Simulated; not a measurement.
# GeH₂O₂ (charge −1): single-point calculation

The run: single-point calculation of GeH₂O₂, charge −1, multiplicity 2. Method and program: HF/def2-TZVPP, UHF.

The geometry was optimised with wB97X-V/def2-SVP.

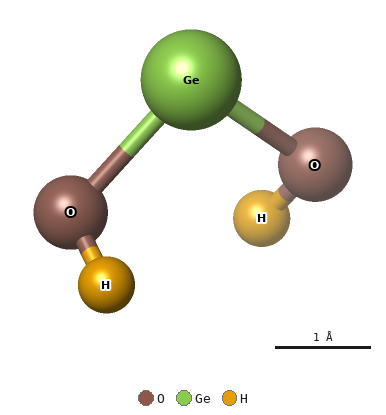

Figure 1. The structure (ball-and-stick view, seen at a tilt). Sticks mark near contacts.

Summary

```tsv
quantity	value
outcome	converged
total energy	−2226.357148 hartree
basis functions	138
⟨S²⟩	0.777
SCF solution under orbital rotations	stable
hardware	1 thread of Arm Neoverse V2, 24 GiB of memory available, shared host
wall time	2.9 s
peak memory	0.29 GiB
```

Input file
```yaml
crystal:
  periodic: [false, false, false]
  atoms:
    - {symbol: O, position_ang: [-1.218279, 0.299424, -0.263711]}
    - {symbol: Ge, position_ang: [-0.296004, -0.967200, 0.820284]}
    - {symbol: O, position_ang: [1.383995, -0.201018, 0.407576]}
    - {symbol: H, position_ang: [-0.934570, 0.100358, -1.164933]}
    - {symbol: H, position_ang: [1.114859, 0.694835, 0.159484]}
basis:
  gaussian: {orbitals: def2-TZVPP}
total_charge: -1
magnetization: {spin_polarized: true, initial_magnetization: 1}
hamiltonian: {xc: hf}
```

Command:
```bash
dft run run.yaml --threads 1 --pin off --max-ram 3480MiB --events-out events.jsonl --progress --plain --runs-dir runs
```

The program's output
```
Functional definition: HF
  name "HF"
  exchange = exact_x
  correlation = 0
947 factors; their error is unknown
mean field evaluation 1: about -60579.6819 eV, gradient 1.6e1 eV
mean field evaluation 2: about -60580.8025 eV, gradient 8.0e0 eV
mean field evaluation 4: about -60581.0716 eV, gradient 7.7e-1 eV
mean field evaluation 8: about -60581.0840 eV, gradient 7.9e-2 eV
mean field evaluation 16: about -60573.9886 eV, gradient 7.0e0 eV
mean field -60582.26427635 eV, -2226.3571480224 hartree, gradient 1.0e-5 eV, S^2 0.777081; 1 other end points of the search recorded, 0 dependent functions left out
reference -60582.26427635 eV, -2226.3571480224 hartree; 26, 25 occupied and 112, 113 virtual orbitals, 947 factors
Total energy: -60582.26427635 eV, -2226.3571480224 hartree
```
